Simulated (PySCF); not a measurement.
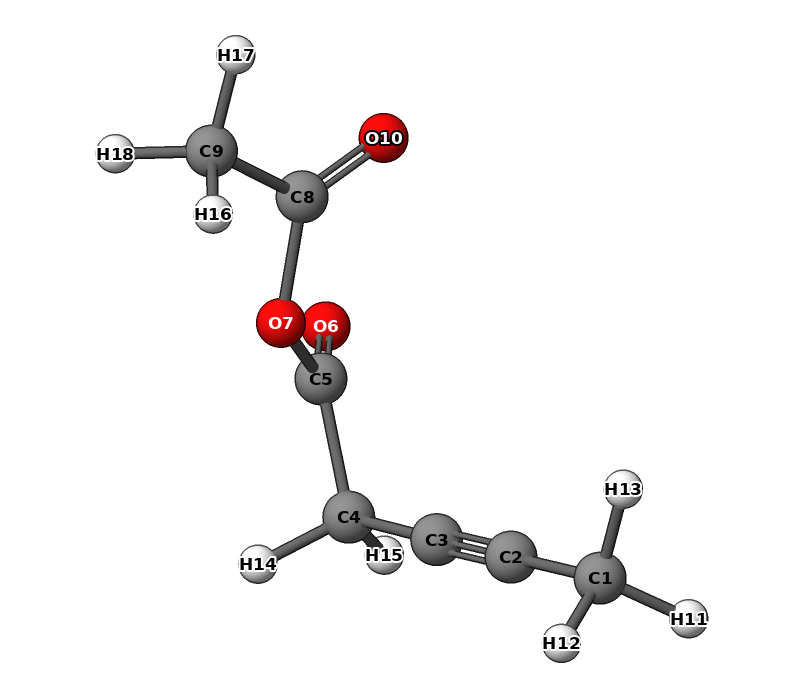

The questions are on isotropic NMR shieldings of the H atoms. Computed geometry: PBE0-D3(BJ)/def2-SVP optimisation. No frequency run is at hand to confirm it as a minimum. Properties computed with GIAO PBE0/pcSseg-1 NMR shielding, non-relativistic, IEF-PCM cyclohexane (PySCF 2.14.0).

Give the isotropic NMR shieldings of the H atoms atom by atom.

```
atom  σ (ppm)
 H11    29.30
 H12    29.33
 H13    29.31
 H14    27.99
 H15    28.19
 H16    28.93
 H17    29.35
 H18    28.91
```

Cost: the PBE0/pcSseg-1 NMR shielding run behind this (18 atoms in its input) took 52 s of wall time on one thread (processor not recorded).
